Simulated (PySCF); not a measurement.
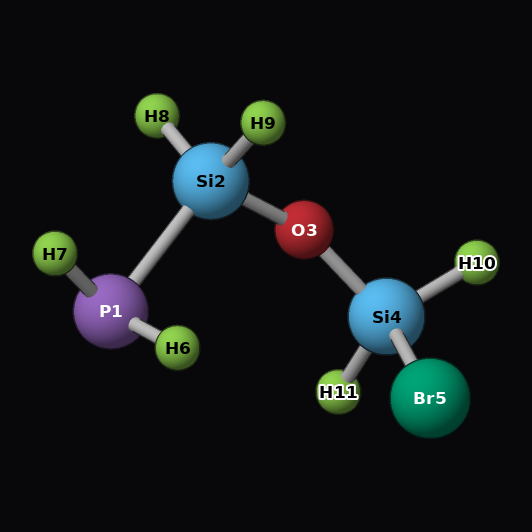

The questions are on isotropic NMR shieldings of the H atoms. Geometry: an end point of a reaction path computed with GFN2-xTB. Properties computed with GIAO PBE0/pcSseg-1 NMR shielding, non-relativistic, gas phase (PySCF 2.14.0).

List the isotropic NMR shieldings of the H atoms.

| atom | σ (ppm) |
| --- | --- |
| H6 | 29.92 |
| H7 | 30.75 |
| H8 | 26.20 |
| H9 | 25.67 |
| H10 | 26.05 |
| H11 | 25.95 |

The PBE0/pcSseg-1 NMR shielding run behind this (11 atoms in its input) took 35 s of wall time on one thread of AMD EPYC, with a peak memory of 0.81 GiB. The host was shared, so the time is rough.
